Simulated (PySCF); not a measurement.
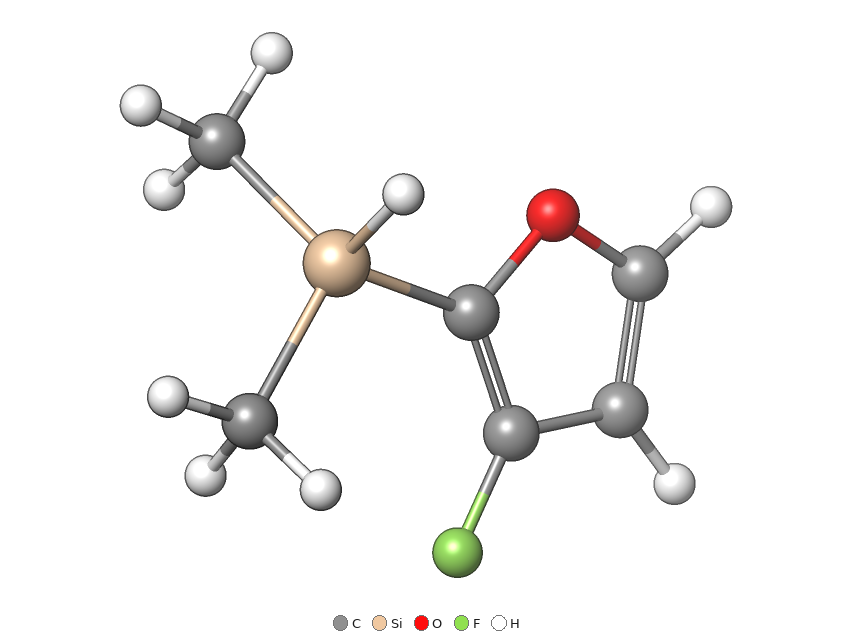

The picture shows a molecular structure as a ball-and-stick model. Double and triple bonds are drawn as two and three sticks.

Computed geometry: PBE0-D3(BJ)/def2-SVP optimisation. No frequency run is at hand to confirm it as a minimum.

Identify the structure.

The molecule is C₆H₉FOSi. SMILES: `C[SiH](C)c1occc1F`. Independent rings (smallest set): 1 of 5 members, 1 of them aromatic. Among its groups: C–F bond, Si–H bond. The point group is C1. Coordination: 2 C tetrahedral; 1 Si tetrahedral; 4 C trigonal planar; 1 O bent.

The parts below concern this one geometry. Atoms keep their numbers from picture to picture.

## Dipole moment

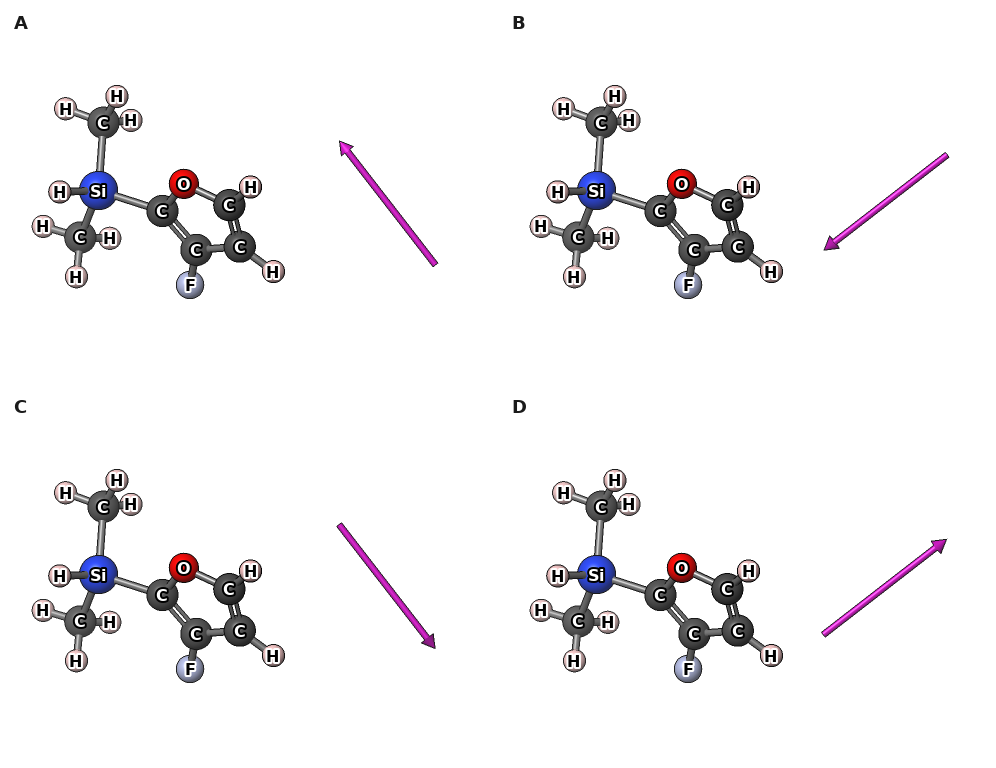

The same molecule four times, each with an arrow. No frequency run is at hand to confirm it as a minimum. Method: B3LYP/def2-SVPD in acetone (IEF-PCM) (PySCF 2.14.0).

**Which arrow points along the dipole moment, from the negative to the positive end?**

D. The dipole moment is 1.07 D.

## Excitation

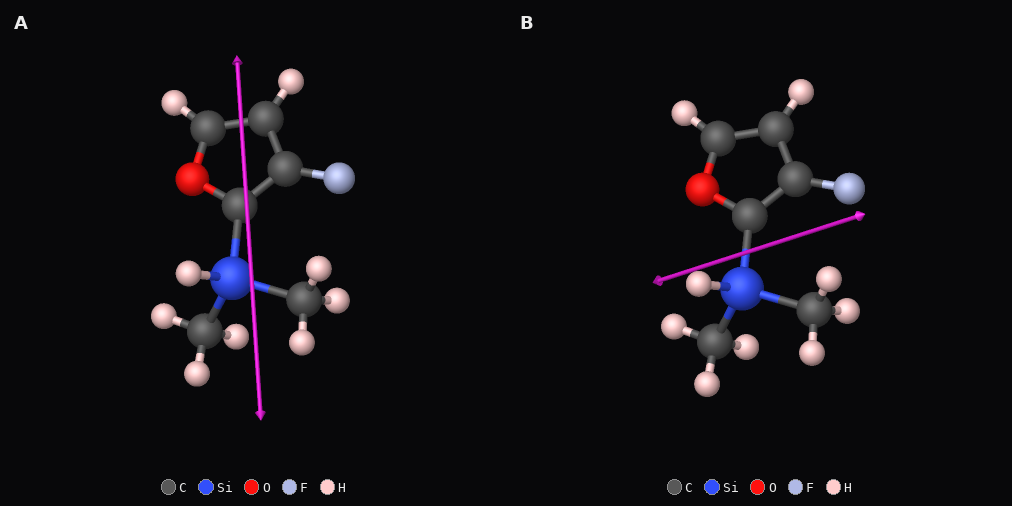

The double arrows show the directions of two transition dipoles from the ground state (lengths mean nothing). No frequency run is at hand to confirm it as a minimum. Level of theory: TDDFT B3LYP/def2-SVPD, vertical, IEF-PCM acetone (non-equilibrium linear response), core orbitals frozen in the response (PySCF 2.14.0).

**One belongs to singlet state 1 and one to singlet state 5. Which is which?**

A: state 1, 5.63 eV (220 nm), oscillator strength 0.38, mainly HOMO → LUMO (weight 0.96).
B: state 5, 6.88 eV (180 nm), oscillator strength 0.039, mainly HOMO → LUMO+3 (weight 0.61).

## Core levels

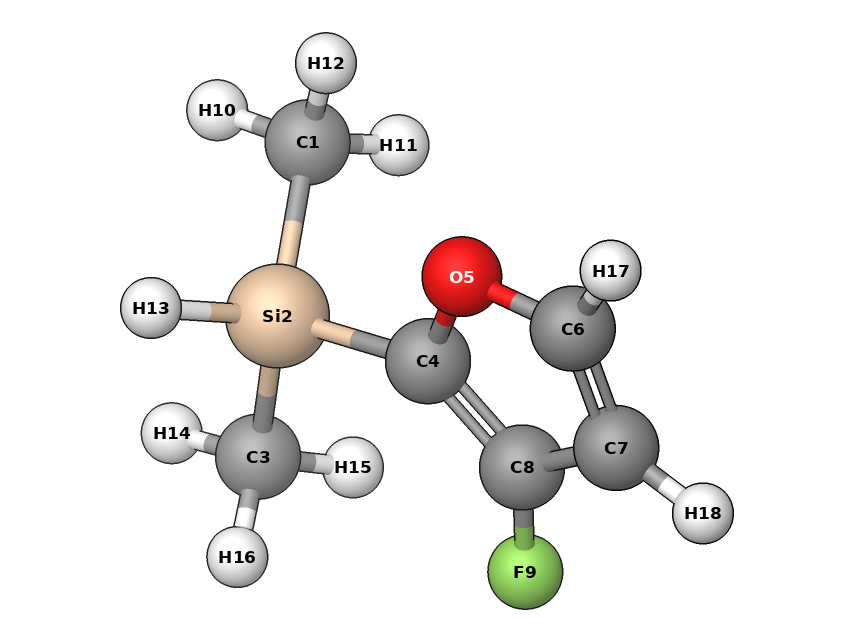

No frequency run is at hand to confirm it as a minimum. Method: delta-SCF UKS SCAN, pcX-2 on the ionised atom, pcseg-1 elsewhere, spin-free X2C (PySCF 2.14.0).

Give the core-electron binding energies (to vacuum; p and d levels without spin–orbit splitting) of C1 1s, Si2 1s, Si2 2p, C4 1s, O5 1s, C6 1s, C7 1s, C8 1s, F9 1s.

| atom | level | binding energy (eV) |
| --- | --- | --- |
| C1 | 1s | 290.0 |
| Si2 | 1s | 1846.1 |
| Si2 | 2p | 106.5 |
| C4 | 1s | 290.9 |
| O5 | 1s | 539.9 |
| C6 | 1s | 291.7 |
| C7 | 1s | 290.6 |
| C8 | 1s | 292.6 |
| F9 | 1s | 693.2 |

Run times: 3 timed runs behind this (inputs of 18 atoms) took 2 to 4.7 min of wall time each, on one thread of Arm Neoverse N1. For example: TDDFT B3LYP/def2-SVPD, 2 min; PBE0-D3(BJ)/def2-SVP geometry optimisation, 3.1 min. This isn't a like-for-like benchmark. The hosts were shared, so the times are rough.
